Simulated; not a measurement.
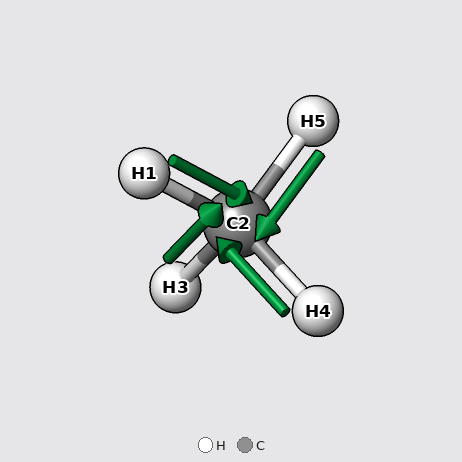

The arrows show one normal mode. Harmonic vibrations computed with RKS PBE0-D4/def2-TZVP at a stationary point of the same level.

> Describe the motion.

Mostly in-phase stretching of 4 C–H bonds.

> At what wavenumber does it lie?

3047 cm⁻¹; it is mode 6 of 9 counted from the lowest.

The PBE0-D4/def2-TZVP vibrational analysis behind this (5 atoms in its input) took 2.8 s (wall time) on 8 threads of Intel Xeon at 2.6 GHz. The host was shared, so the time is rough. The program was a development build.
